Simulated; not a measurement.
## SnH₄O₂: molecular dynamics (part 1 of 3)

The run: molecular dynamics of SnH₄O₂. Method and program: RKS r2SCAN/def2-SVP.

One setting was made poor on purpose. It belongs to a series of runs on one base structure; here: dynamics from the start. Figures and captions count atoms from 1; the log counts them from 0 in places.

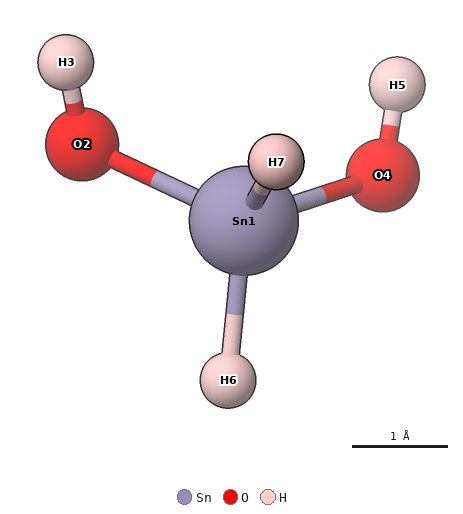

Figure 1. The structure as given in the input (ball-and-stick view, seen at a tilt; atoms are numbered from 1 in the order of the input). Sticks mark near contacts. Bond lengths as drawn: H–O 0.97 Å, H–Sn 1.70 to 1.72 Å and O–Sn 1.99 Å.

**Summary**

- outcome: finished
- mean temperature over the second half: 201 K
- trajectory: 300 steps, 300 fs
- ensemble: nvt_nose_hoover
- temperature in the input: 200.0 K
- time step: 1.0 fs
- potential energy (last step): −9987.2991 eV
- mean-field energy (last step): −9987.2991 eV
- largest force (length of the vector) (last step): 1.067 eV/Å
- hardware: 1 thread of Arm Neoverse V2, 24 GiB of memory available, shared host
- wall time: 15 min
- peak memory: 0.15 GiB

**Remarks**

A deliberately poor setting: thermostat time. So short a trajectory is not equilibrated.

**Input file**
```yaml
crystal:
  periodic: [false, false, false]
  atoms:
    - { symbol: Sn, position_ang: [-0.167246, 0.036293, -0.120002] }
    - { symbol: O, position_ang: [-0.23433, 0.196708, 1.863595] }
    - { symbol: H, position_ang: [-0.34034, -0.661849, 2.295956] }
    - { symbol: O, position_ang: [1.732302, -0.086205, -0.696012] }
    - { symbol: H, position_ang: [2.178803, -0.868794, -0.34413] }
    - { symbol: H, position_ang: [-0.683402, 1.532742, -0.734975] }
    - { symbol: H, position_ang: [-1.021386, -1.382396, -0.588132] }
basis:
  gaussian: { orbitals: def2-SVP }
hamiltonian:
  xc: r2scan
md:
  timestep: 1.0
  n_steps: 300
  ensemble: nvt_nose_hoover
  temperature: 200.0
  initial_velocities: maxwell_boltzmann
  seed: 375801
  nose_hoover: { tau: 1.0, chain_length: 1 }
```

Command:
```bash
dft run input.yaml --threads 1 --pin off --max-ram 2048MiB --backend cpu --events-out ev --progress --plain --runs-dir out
```

**What the program printed**
```
Engine: dft, aarch64-unknown-linux-gnu
Functional definition: r2SCAN
  parameter k0 = 0.174
  parameter k1 = 0.065
  parameter a1 = 4.9479
  exchange = r2scan_x(k0 = k0, k1 = k1, a1 = a1)
  correlation = r2scan_c
809 factors; their error is unknown
mean field evaluation 1: about -9977.2550 eV, gradient 7.5e1 eV
mean field evaluation 2: about -9902.4710 eV, gradient 1.9e2 eV
mean field evaluation 4: about -9987.2638 eV, gradient 7.2e0 eV
mean field evaluation 8: about -9987.4084 eV, gradient 1.6e-1 eV
mean field evaluation 16: about -9987.3928 eV, gradient 4.5e-5 eV
mean field -9987.39279103 eV, -367.0299153725 hartree, gradient 4.5e-5 eV, S^2 0.000000; 0 other end points of the search recorded, 0 dependent functions left out
the calculation of the forces begins
reference -9987.39280236 eV, -367.0299157888 hartree; 21, 21 occupied and 53, 53 virtual orbitals, 809 factors
md step     0: t =     0.00 fs  T =   200.0 K  F+E_penalty+E_count = -9987.39279103 eV  E_kin = 0.129260 eV  conserved = -9987.26353103 eV  (25 SCF iters)
these checks for a lower state are left out or cut short: starts, cluster_reference, orbital_swaps, neighbouring_geometries, increment
809 factors; their error is unknown
mean field -9987.37784020 eV, -367.0293659394 hartree, gradient 1.2e-5 eV, S^2 0.000000; 0 other end points of the search recorded, 0 dependent functions left out
the calculation of the forces begins
reference -9987.37785154 eV, -367.0293663561 hartree; 21, 21 occupied and 53, 53 virtual orbitals, 809 factors
md step     1: t =     1.00 fs  T =   184.1 K  F+E_penalty+E_count = -9987.37784020 eV  E_kin = 0.118994 eV  conserved = -9987.26172388 eV  (27 SCF iters)
[... from here on the SCF iterations and repeated set-up lines of each step are left out, up to the last step ...]
md step     2: t =     2.00 fs  T =   187.6 K  F+E_penalty+E_count = -9987.35777959 eV  E_kin = 0.121232 eV  conserved = -9987.25926260 eV  (27 SCF iters)
md step     3: t =     3.00 fs  T =   244.1 K  F+E_penalty+E_count = -9987.36510774 eV  E_kin = 0.157760 eV  conserved = -9987.26088478 eV  (27 SCF iters)
md step     4: t =     4.00 fs  T =   225.7 K  F+E_penalty+E_count = -9987.37877509 eV  E_kin = 0.145877 eV  conserved = -9987.26316616 eV  (27 SCF iters)
md step     5: t =     5.00 fs  T =   148.8 K  F+E_penalty+E_count = -9987.36941875 eV  E_kin = 0.096179 eV  conserved = -9987.26242056 eV  (27 SCF iters)
md step     6: t =     6.00 fs  T =   141.8 K  F+E_penalty+E_count = -9987.35382171 eV  E_kin = 0.091616 eV  conserved = -9987.26084922 eV  (27 SCF iters)
md step     7: t =     7.00 fs  T =   250.0 K  F+E_penalty+E_count = -9987.35189664 eV  E_kin = 0.161572 eV  conserved = -9987.26098955 eV  (27 SCF iters)
md step     8: t =     8.00 fs  T =   293.4 K  F+E_penalty+E_count = -9987.36199093 eV  E_kin = 0.189642 eV  conserved = -9987.26307248 eV  (27 SCF iters)
md step     9: t =     9.00 fs  T =   151.2 K  F+E_penalty+E_count = -9987.35598307 eV  E_kin = 0.097744 eV  conserved = -9987.26310650 eV  (27 SCF iters)
md step    10: t =    10.00 fs  T =   103.8 K  F+E_penalty+E_count = -9987.34349778 eV  E_kin = 0.067067 eV  conserved = -9987.26205407 eV  (28 SCF iters)
md step    11: t =    11.00 fs  T =   184.1 K  F+E_penalty+E_count = -9987.33818901 eV  E_kin = 0.118993 eV  conserved = -9987.26201465 eV  (28 SCF iters)
md step    12: t =    12.00 fs  T =   359.5 K  F+E_penalty+E_count = -9987.33966171 eV  E_kin = 0.232375 eV  conserved = -9987.26302139 eV  (27 SCF iters)
md step    13: t =    13.00 fs  T =   202.1 K  F+E_penalty+E_count = -9987.33239719 eV  E_kin = 0.130598 eV  conserved = -9987.26272101 eV  (27 SCF iters)
md step    14: t =    14.00 fs  T =    98.0 K  F+E_penalty+E_count = -9987.32617348 eV  E_kin = 0.063318 eV  conserved = -9987.26221555 eV  (27 SCF iters)
md step    15: t =    15.00 fs  T =   130.1 K  F+E_penalty+E_count = -9987.32829384 eV  E_kin = 0.084055 eV  conserved = -9987.26248385 eV  (28 SCF iters)
md step    16: t =    16.00 fs  T =   308.5 K  F+E_penalty+E_count = -9987.33487605 eV  E_kin = 0.199353 eV  conserved = -9987.26326880 eV  (27 SCF iters)
md step    17: t =    17.00 fs  T =   281.4 K  F+E_penalty+E_count = -9987.32843232 eV  E_kin = 0.181871 eV  conserved = -9987.26247516 eV  (27 SCF iters)
md step    18: t =    18.00 fs  T =   122.4 K  F+E_penalty+E_count = -9987.32169293 eV  E_kin = 0.079096 eV  conserved = -9987.26168405 eV  (27 SCF iters)
md step    19: t =    19.00 fs  T =   113.1 K  F+E_penalty+E_count = -9987.32685205 eV  E_kin = 0.073094 eV  conserved = -9987.26260374 eV  (27 SCF iters)
md step    20: t =    20.00 fs  T =   222.0 K  F+E_penalty+E_count = -9987.33150075 eV  E_kin = 0.143469 eV  conserved = -9987.26322017 eV  (27 SCF iters)
md step    21: t =    21.00 fs  T =   312.6 K  F+E_penalty+E_count = -9987.31675385 eV  E_kin = 0.202041 eV  conserved = -9987.26128563 eV  (27 SCF iters)
md step    22: t =    22.00 fs  T =   180.2 K  F+E_penalty+E_count = -9987.30288862 eV  E_kin = 0.116444 eV  conserved = -9987.25970584 eV  (27 SCF iters)
md step    23: t =    23.00 fs  T =   135.3 K  F+E_penalty+E_count = -9987.31376546 eV  E_kin = 0.087430 eV  conserved = -9987.26073776 eV  (28 SCF iters)
md step    24: t =    24.00 fs  T =   191.1 K  F+E_penalty+E_count = -9987.33360514 eV  E_kin = 0.123523 eV  conserved = -9987.26300600 eV  (27 SCF iters)
md step    25: t =    25.00 fs  T =   243.1 K  F+E_penalty+E_count = -9987.32894398 eV  E_kin = 0.157092 eV  conserved = -9987.26259432 eV  (27 SCF iters)
md step    26: t =    26.00 fs  T =   196.7 K  F+E_penalty+E_count = -9987.30086733 eV  E_kin = 0.127114 eV  conserved = -9987.25819009 eV  (27 SCF iters)
md step    27: t =    27.00 fs  T =   190.5 K  F+E_penalty+E_count = -9987.30779527 eV  E_kin = 0.123121 eV  conserved = -9987.25944947 eV  (27 SCF iters)
md step    28: t =    28.00 fs  T =   218.8 K  F+E_penalty+E_count = -9987.33362211 eV  E_kin = 0.141410 eV  conserved = -9987.26319099 eV  (27 SCF iters)
md step    29: t =    29.00 fs  T =   184.4 K  F+E_penalty+E_count = -9987.32797558 eV  E_kin = 0.119159 eV  conserved = -9987.26210251 eV  (27 SCF iters)
md step    30: t =    30.00 fs  T =   157.7 K  F+E_penalty+E_count = -9987.30658277 eV  E_kin = 0.101938 eV  conserved = -9987.25959456 eV  (27 SCF iters)
md step    31: t =    31.00 fs  T =   221.1 K  F+E_penalty+E_count = -9987.30432315 eV  E_kin = 0.142912 eV  conserved = -9987.25913480 eV  (27 SCF iters)
md step    32: t =    32.00 fs  T =   282.5 K  F+E_penalty+E_count = -9987.32987136 eV  E_kin = 0.182567 eV  conserved = -9987.26166095 eV  (27 SCF iters)
md step    33: t =    33.00 fs  T =   179.4 K  F+E_penalty+E_count = -9987.34418613 eV  E_kin = 0.115969 eV  conserved = -9987.26340836 eV  (27 SCF iters)
md step    34: t =    34.00 fs  T =   115.2 K  F+E_penalty+E_count = -9987.33649670 eV  E_kin = 0.074469 eV  conserved = -9987.26216108 eV  (28 SCF iters)
md step    35: t =    35.00 fs  T =   160.8 K  F+E_penalty+E_count = -9987.33079212 eV  E_kin = 0.103947 eV  conserved = -9987.26111283 eV  (28 SCF iters)
md step    36: t =    36.00 fs  T =   325.7 K  F+E_penalty+E_count = -9987.34096168 eV  E_kin = 0.210512 eV  conserved = -9987.26263437 eV  (27 SCF iters)
md step    37: t =    37.00 fs  T =   237.4 K  F+E_penalty+E_count = -9987.34444641 eV  E_kin = 0.153407 eV  conserved = -9987.26321636 eV  (27 SCF iters)
md step    38: t =    38.00 fs  T =   109.6 K  F+E_penalty+E_count = -9987.33624692 eV  E_kin = 0.070838 eV  conserved = -9987.26241778 eV  (27 SCF iters)
md step    39: t =    39.00 fs  T =   115.3 K  F+E_penalty+E_count = -9987.33312461 eV  E_kin = 0.074547 eV  conserved = -9987.26218193 eV  (27 SCF iters)
md step    40: t =    40.00 fs  T =   269.9 K  F+E_penalty+E_count = -9987.33786609 eV  E_kin = 0.174465 eV  conserved = -9987.26281981 eV  (27 SCF iters)
md step    41: t =    41.00 fs  T =   321.7 K  F+E_penalty+E_count = -9987.33814987 eV  E_kin = 0.207892 eV  conserved = -9987.26315669 eV  (27 SCF iters)
md step    42: t =    42.00 fs  T =   136.2 K  F+E_penalty+E_count = -9987.32907637 eV  E_kin = 0.088040 eV  conserved = -9987.26232038 eV  (27 SCF iters)
md step    43: t =    43.00 fs  T =    97.2 K  F+E_penalty+E_count = -9987.32695870 eV  E_kin = 0.062847 eV  conserved = -9987.26247972 eV  (27 SCF iters)
md step    44: t =    44.00 fs  T =   183.5 K  F+E_penalty+E_count = -9987.32838156 eV  E_kin = 0.118571 eV  conserved = -9987.26328110 eV  (28 SCF iters)
md step    45: t =    45.00 fs  T =   342.9 K  F+E_penalty+E_count = -9987.31450951 eV  E_kin = 0.221594 eV  conserved = -9987.26240229 eV  (27 SCF iters)
md step    46: t =    46.00 fs  T =   204.5 K  F+E_penalty+E_count = -9987.28795435 eV  E_kin = 0.132165 eV  conserved = -9987.26049027 eV  (27 SCF iters)
md step    47: t =    47.00 fs  T =   114.7 K  F+E_penalty+E_count = -9987.28319484 eV  E_kin = 0.074120 eV  conserved = -9987.26069369 eV  (27 SCF iters)
md step    48: t =    48.00 fs  T =   158.3 K  F+E_penalty+E_count = -9987.29363477 eV  E_kin = 0.102288 eV  conserved = -9987.26242728 eV  (27 SCF iters)
md step    49: t =    49.00 fs  T =   272.8 K  F+E_penalty+E_count = -9987.29110087 eV  E_kin = 0.176323 eV  conserved = -9987.26299161 eV  (28 SCF iters)
md step    50: t =    50.00 fs  T =   229.9 K  F+E_penalty+E_count = -9987.25375963 eV  E_kin = 0.148570 eV  conserved = -9987.25827104 eV  (27 SCF iters)
md step    51: t =    51.00 fs  T =   162.9 K  F+E_penalty+E_count = -9987.24663426 eV  E_kin = 0.105293 eV  conserved = -9987.25791190 eV  (27 SCF iters)
md step    52: t =    52.00 fs  T =   192.3 K  F+E_penalty+E_count = -9987.27260465 eV  E_kin = 0.124273 eV  conserved = -9987.26271290 eV  (27 SCF iters)
md step    53: t =    53.00 fs  T =   203.3 K  F+E_penalty+E_count = -9987.26840853 eV  E_kin = 0.131399 eV  conserved = -9987.26243652 eV  (27 SCF iters)
md step    54: t =    54.00 fs  T =   168.6 K  F+E_penalty+E_count = -9987.22859588 eV  E_kin = 0.108956 eV  conserved = -9987.25857864 eV  (27 SCF iters)
md step    55: t =    55.00 fs  T =   194.2 K  F+E_penalty+E_count = -9987.20106139 eV  E_kin = 0.125519 eV  conserved = -9987.25666191 eV  (27 SCF iters)
md step    56: t =    56.00 fs  T =   287.6 K  F+E_penalty+E_count = -9987.21477533 eV  E_kin = 0.185899 eV  conserved = -9987.25876203 eV  (27 SCF iters)
md step    57: t =    57.00 fs  T =   217.8 K  F+E_penalty+E_count = -9987.23836262 eV  E_kin = 0.140794 eV  conserved = -9987.26241930 eV  (27 SCF iters)
md step    58: t =    58.00 fs  T =   117.6 K  F+E_penalty+E_count = -9987.23110494 eV  E_kin = 0.075983 eV  conserved = -9987.26222953 eV  (27 SCF iters)
md step    59: t =    59.00 fs  T =   114.6 K  F+E_penalty+E_count = -9987.21316490 eV  E_kin = 0.074036 eV  conserved = -9987.25983852 eV  (27 SCF iters)
md step    60: t =    60.00 fs  T =   282.2 K  F+E_penalty+E_count = -9987.21307266 eV  E_kin = 0.182417 eV  conserved = -9987.26019220 eV  (27 SCF iters)
md step    61: t =    61.00 fs  T =   335.9 K  F+E_penalty+E_count = -9987.22574021 eV  E_kin = 0.217123 eV  conserved = -9987.26327118 eV  (27 SCF iters)
md step    62: t =    62.00 fs  T =   118.7 K  F+E_penalty+E_count = -9987.21305136 eV  E_kin = 0.076739 eV  conserved = -9987.26251285 eV  (27 SCF iters)
md step    63: t =    63.00 fs  T =    73.8 K  F+E_penalty+E_count = -9987.20245664 eV  E_kin = 0.047710 eV  conserved = -9987.26166949 eV  (28 SCF iters)
md step    64: t =    64.00 fs  T =   178.3 K  F+E_penalty+E_count = -9987.20447836 eV  E_kin = 0.115266 eV  conserved = -9987.26195667 eV  (27 SCF iters)
md step    65: t =    65.00 fs  T =   440.1 K  F+E_penalty+E_count = -9987.21621377 eV  E_kin = 0.284417 eV  conserved = -9987.26274189 eV  (27 SCF iters)
md step    66: t =    66.00 fs  T =   181.7 K  F+E_penalty+E_count = -9987.21631703 eV  E_kin = 0.117429 eV  conserved = -9987.26176879 eV  (27 SCF iters)
md step    67: t =    67.00 fs  T =    76.2 K  F+E_penalty+E_count = -9987.22013137 eV  E_kin = 0.049267 eV  conserved = -9987.26162431 eV  (27 SCF iters)
md step    68: t =    68.00 fs  T =   114.4 K  F+E_penalty+E_count = -9987.23179830 eV  E_kin = 0.073955 eV  conserved = -9987.26249218 eV  (27 SCF iters)
md step    69: t =    69.00 fs  T =   311.3 K  F+E_penalty+E_count = -9987.24182502 eV  E_kin = 0.201200 eV  conserved = -9987.26279026 eV  (27 SCF iters)
md step    70: t =    70.00 fs  T =   299.4 K  F+E_penalty+E_count = -9987.23054147 eV  E_kin = 0.193485 eV  conserved = -9987.26070633 eV  (27 SCF iters)
md step    71: t =    71.00 fs  T =   122.4 K  F+E_penalty+E_count = -9987.22676043 eV  E_kin = 0.079125 eV  conserved = -9987.25996122 eV  (27 SCF iters)
md step    72: t =    72.00 fs  T =   116.6 K  F+E_penalty+E_count = -9987.24251410 eV  E_kin = 0.075338 eV  conserved = -9987.26146179 eV  (28 SCF iters)
md step    73: t =    73.00 fs  T =   221.4 K  F+E_penalty+E_count = -9987.25921509 eV  E_kin = 0.143072 eV  conserved = -9987.26317290 eV  (28 SCF iters)
md step    74: t =    74.00 fs  T =   281.2 K  F+E_penalty+E_count = -9987.24201304 eV  E_kin = 0.181734 eV  conserved = -9987.26015065 eV  (27 SCF iters)
md step    75: t =    75.00 fs  T =   184.5 K  F+E_penalty+E_count = -9987.22420152 eV  E_kin = 0.119261 eV  conserved = -9987.25646509 eV  (27 SCF iters)
md step    76: t =    76.00 fs  T =   171.8 K  F+E_penalty+E_count = -9987.25256237 eV  E_kin = 0.111032 eV  conserved = -9987.26049216 eV  (27 SCF iters)
md step    77: t =    77.00 fs  T =   196.7 K  F+E_penalty+E_count = -9987.27589641 eV  E_kin = 0.127155 eV  conserved = -9987.26337097 eV  (27 SCF iters)
md step    78: t =    78.00 fs  T =   180.6 K  F+E_penalty+E_count = -9987.25611698 eV  E_kin = 0.116727 eV  conserved = -9987.26072381 eV  (26 SCF iters)
md step    79: t =    79.00 fs  T =   179.0 K  F+E_penalty+E_count = -9987.22420708 eV  E_kin = 0.115691 eV  conserved = -9987.25746130 eV  (28 SCF iters)
md step    80: t =    80.00 fs  T =   254.5 K  F+E_penalty+E_count = -9987.22380270 eV  E_kin = 0.164490 eV  conserved = -9987.25780599 eV  (27 SCF iters)
md step    81: t =    81.00 fs  T =   254.1 K  F+E_penalty+E_count = -9987.25173352 eV  E_kin = 0.164208 eV  conserved = -9987.26152355 eV  (28 SCF iters)
md step    82: t =    82.00 fs  T =   147.9 K  F+E_penalty+E_count = -9987.25669868 eV  E_kin = 0.095585 eV  conserved = -9987.26279073 eV  (28 SCF iters)
md step    83: t =    83.00 fs  T =   110.9 K  F+E_penalty+E_count = -9987.24077901 eV  E_kin = 0.071705 eV  conserved = -9987.26073924 eV  (28 SCF iters)
md step    84: t =    84.00 fs  T =   203.6 K  F+E_penalty+E_count = -9987.23302879 eV  E_kin = 0.131564 eV  conserved = -9987.25947402 eV  (27 SCF iters)
md step    85: t =    85.00 fs  T =   367.1 K  F+E_penalty+E_count = -9987.25087720 eV  E_kin = 0.237264 eV  conserved = -9987.26232899 eV  (27 SCF iters)
md step    86: t =    86.00 fs  T =   177.4 K  F+E_penalty+E_count = -9987.25379540 eV  E_kin = 0.114649 eV  conserved = -9987.26329414 eV  (27 SCF iters)
md step    87: t =    87.00 fs  T =    81.5 K  F+E_penalty+E_count = -9987.24246542 eV  E_kin = 0.052696 eV  conserved = -9987.26236710 eV  (28 SCF iters)
md step    88: t =    88.00 fs  T =   114.5 K  F+E_penalty+E_count = -9987.23561489 eV  E_kin = 0.074026 eV  conserved = -9987.26195146 eV  (28 SCF iters)
md step    89: t =    89.00 fs  T =   354.0 K  F+E_penalty+E_count = -9987.23674337 eV  E_kin = 0.228800 eV  conserved = -9987.26257552 eV  (27 SCF iters)
md step    90: t =    90.00 fs  T =   300.9 K  F+E_penalty+E_count = -9987.23234803 eV  E_kin = 0.194491 eV  conserved = -9987.26258929 eV  (27 SCF iters)
md step    91: t =    91.00 fs  T =    95.9 K  F+E_penalty+E_count = -9987.22534903 eV  E_kin = 0.061984 eV  conserved = -9987.26194844 eV  (28 SCF iters)
md step    92: t =    92.00 fs  T =    81.6 K  F+E_penalty+E_count = -9987.22752020 eV  E_kin = 0.052746 eV  conserved = -9987.26217549 eV  (28 SCF iters)
md step    93: t =    93.00 fs  T =   214.5 K  F+E_penalty+E_count = -9987.23573081 eV  E_kin = 0.138605 eV  conserved = -9987.26287721 eV  (28 SCF iters)
md step    94: t =    94.00 fs  T =   394.5 K  F+E_penalty+E_count = -9987.23414246 eV  E_kin = 0.254967 eV  conserved = -9987.26222893 eV  (27 SCF iters)
md step    95: t =    95.00 fs  T =   161.5 K  F+E_penalty+E_count = -9987.22244930 eV  E_kin = 0.104407 eV  conserved = -9987.26091426 eV  (27 SCF iters)
md step    96: t =    96.00 fs  T =    88.6 K  F+E_penalty+E_count = -9987.22564376 eV  E_kin = 0.057237 eV  conserved = -9987.26128080 eV  (28 SCF iters)
md step    97: t =    97.00 fs  T =   150.8 K  F+E_penalty+E_count = -9987.23806339 eV  E_kin = 0.097482 eV  conserved = -9987.26254491 eV  (26 SCF iters)
md step    98: t =    98.00 fs  T =   323.0 K  F+E_penalty+E_count = -9987.23924516 eV  E_kin = 0.208776 eV  conserved = -9987.26207177 eV  (27 SCF iters)
md step    99: t =    99.00 fs  T =   244.9 K  F+E_penalty+E_count = -9987.22023076 eV  E_kin = 0.158294 eV  conserved = -9987.25769708 eV  (27 SCF iters)
md step   100: t =   100.00 fs  T =   141.0 K  F+E_penalty+E_count = -9987.23748269 eV  E_kin = 0.091129 eV  conserved = -9987.25884477 eV  (27 SCF iters)
md step   101: t =   101.00 fs  T =   160.0 K  F+E_penalty+E_count = -9987.27288022 eV  E_kin = 0.103387 eV  conserved = -9987.26248841 eV  (28 SCF iters)
md step   102: t =   102.00 fs  T =   209.2 K  F+E_penalty+E_count = -9987.28484394 eV  E_kin = 0.135185 eV  conserved = -9987.26234215 eV  (27 SCF iters)
md step   103: t =   103.00 fs  T =   216.6 K  F+E_penalty+E_count = -9987.26865939 eV  E_kin = 0.139985 eV  conserved = -9987.25914086 eV  (28 SCF iters)
md step   104: t =   104.00 fs  T =   207.1 K  F+E_penalty+E_count = -9987.26553482 eV  E_kin = 0.133868 eV  conserved = -9987.25783383 eV  (28 SCF iters)
md step   105: t =   105.00 fs  T =   216.9 K  F+E_penalty+E_count = -9987.29445365 eV  E_kin = 0.140205 eV  conserved = -9987.26006274 eV  (27 SCF iters)
md step   106: t =   106.00 fs  T =   196.2 K  F+E_penalty+E_count = -9987.32243289 eV  E_kin = 0.126773 eV  conserved = -9987.26275792 eV  (27 SCF iters)
md step   107: t =   107.00 fs  T =   157.0 K  F+E_penalty+E_count = -9987.32109573 eV  E_kin = 0.101445 eV  conserved = -9987.26188368 eV  (27 SCF iters)
md step   108: t =   108.00 fs  T =   172.9 K  F+E_penalty+E_count = -9987.31113266 eV  E_kin = 0.111727 eV  conserved = -9987.25927202 eV  (27 SCF iters)
```
